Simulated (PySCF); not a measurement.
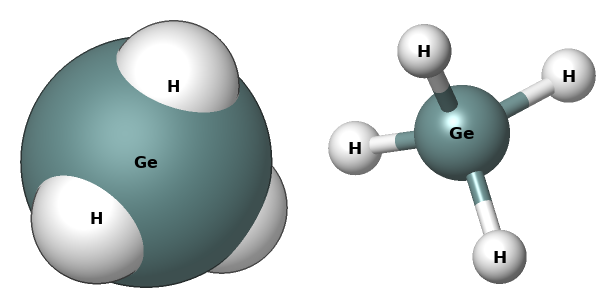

Two views of one molecule.

The geometry was computed by an optimisation with PBE0/def2-TZVP.

Question: Count the atoms of each element.

Answer: GeH₄, 5 atoms: 1 germanium and 4 hydrogen.

Question: How many bonds of each kind are drawn?

Answer: 4 Ge–H.

Question: How many sets of symmetry-equivalent atoms are there?

Answer: 2: 1 Ge, 4 H.

The parts below concern this one geometry. Atoms keep their numbers from picture to picture.

Geometry

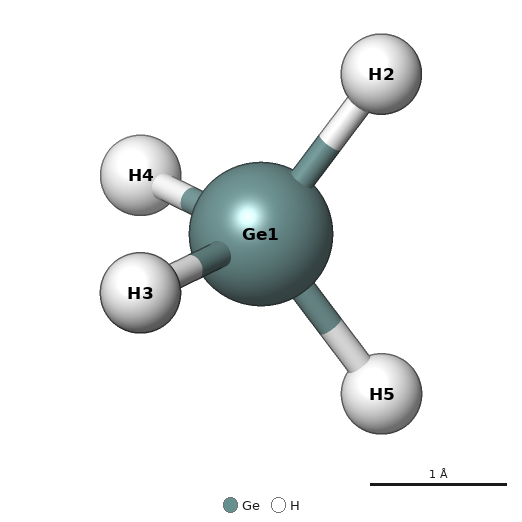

Estimate the angles H2–Ge1–H3.

| angle | degrees |
| --- | --- |
| H2–Ge1–H3 | 109.5 |

Electronic properties

Properties computed with RKS-based PBE0, Ge def2-TZVP, H def2-TZVP; non-relativistic; density fitting (PySCF 2.14.0).

Predict the main results.

- HOMO energy (Kohn–Sham orbital): −9.66 eV
- LUMO energy (Kohn–Sham orbital): 1.08 eV
- HOMO–LUMO gap: 10.74 eV
- mean static polarisability: 33.5 bohr³
- ideal-gas entropy at 298 K (rigid rotor, harmonic): 217.5 J/(mol K)
- harmonic zero-point energy: 77.8 kJ/mol

Vibrations

Harmonic vibrations computed with RKS-based PBE0, Ge def2-TZVP, H def2-TZVP; non-relativistic; density fitting (PySCF 2.14.0) at a stationary point of the same level.

Question: List the wavenumbers.

Answer: 9 modes: 822, 822, 822, 924, 924, 2169, 2174, 2174, 2174 cm⁻¹.

Charges

The questions are on atomic polar tensor charges. Properties computed with RKS-based PBE0, Ge def2-TZVP, H def2-TZVP; non-relativistic; density fitting (PySCF 2.14.0).

List the atomic polar tensor charges.

```
atom  value (e)
 Ge1       0.90
  H2      −0.23
  H3      −0.23
  H4      −0.23
  H5      −0.23
```

Timing: the PySCF run behind this (5 atoms in its input) needed 7.5 s of wall time on 2 threads of Arm Neoverse V2. The host was shared with other jobs.
